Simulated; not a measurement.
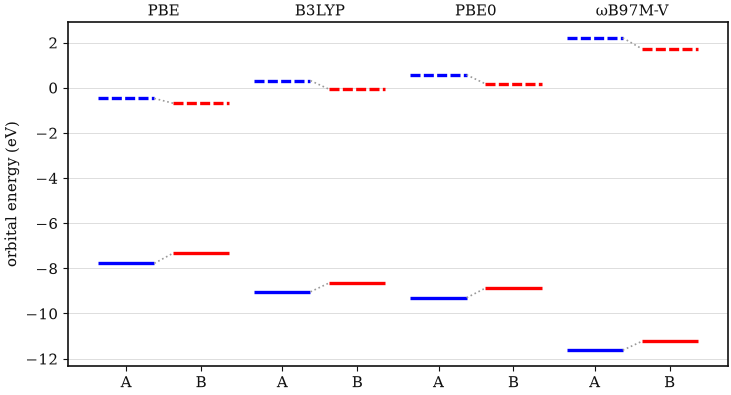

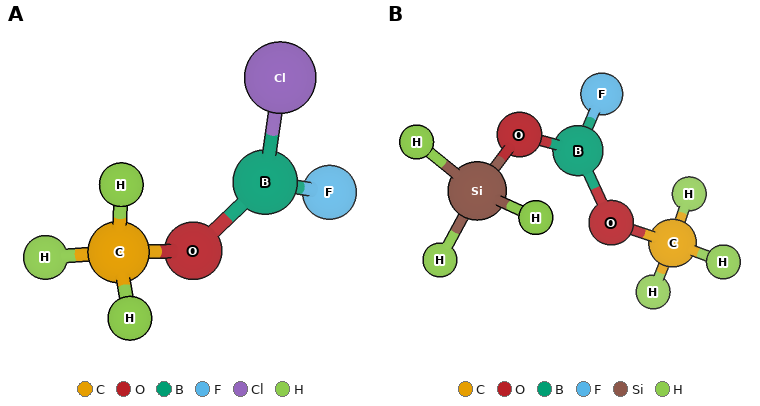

One change: A, CH₃BClFO (SMILES COB(F)Cl), becomes B, CH₆BFO₂Si (SMILES COB(F)O[SiH3]). Cl on B is replaced by SiH₃O (bound through O). HOMO (solid) and LUMO (dashed) computed in def2-TZVPP at PBE0-D4/def2-TZVP geometries, both minima by their frequencies, gas phase. Empty levels above zero depend strongly on the basis.

> What does the change do to HOMO and LUMO?

PBE: the HOMO rises by 0.45 eV, the LUMO falls by 0.21 eV, and the separation goes from 7.30 to 6.64 eV. B3LYP: the HOMO rises by 0.40 eV, the LUMO falls by 0.38 eV, and the separation goes from 9.35 to 8.57 eV. PBE0: the HOMO rises by 0.43 eV, the LUMO falls by 0.40 eV, and the separation goes from 9.87 to 9.05 eV. ωB97M-V: the HOMO rises by 0.39 eV, the LUMO falls by 0.47 eV, and the separation goes from 13.83 to 12.97 eV.

> Do the functionals agree on the effect?

They agree on the direction for both levels; the HOMO shift lies between 0.39 and 0.45 eV and the LUMO shift between −0.47 and −0.21 eV, while the separations themselves differ by up to 6.5 eV between functionals.

Caveats: one conformer of each flexible molecule.
